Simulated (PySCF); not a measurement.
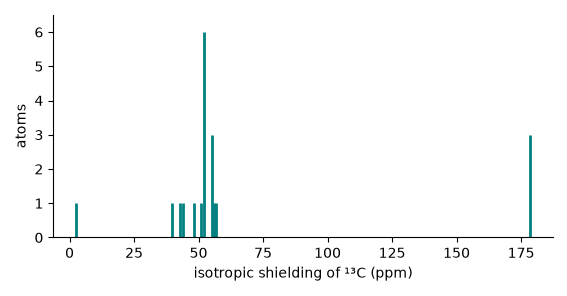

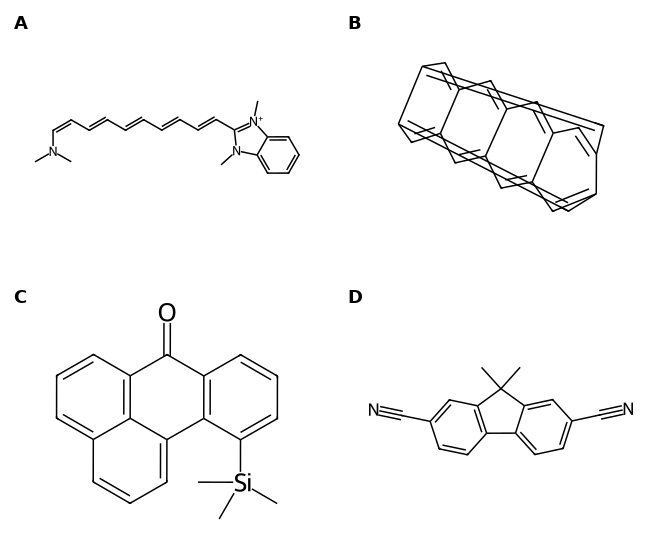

The sticks are computed shieldings of one of the molecules, for one fixed geometry (GFN2-xTB) with near-equal lines merged to their mean. Low shielding means a high chemical shift. Method: GIAO B97-D/pcSseg-1 NMR shielding, non-relativistic, gas phase (PySCF 2.14.0).

**Match the spectrum to a structure.**

C, `C[Si](C)(C)c1cccc2c1-c1cccc3cccc(c13)C2=O`. Its 20 C atoms give lines at 2.5, 39.6, 42.9, 43.8, 48.1, 50.9, 52.0 (6 atoms), 55.3 (3 atoms), 56.2, 56.7, 178.5 (3 atoms) ppm.

The geometry is semi-empirical. Around Si such bond lengths and angles can be off by a tenth of an ångström or more and by several degrees, and values that hang on the shape move with them.

Run times: 4 timed runs behind this (B97-D/pcSseg-1 NMR shielding; inputs of 30 to 50 atoms) needed 63 s to 1.7 min of wall time each, on 1 to 2 threads of Arm Neoverse N1 or Intel Xeon at 2.7 GHz. The hosts were shared, so the times are rough.
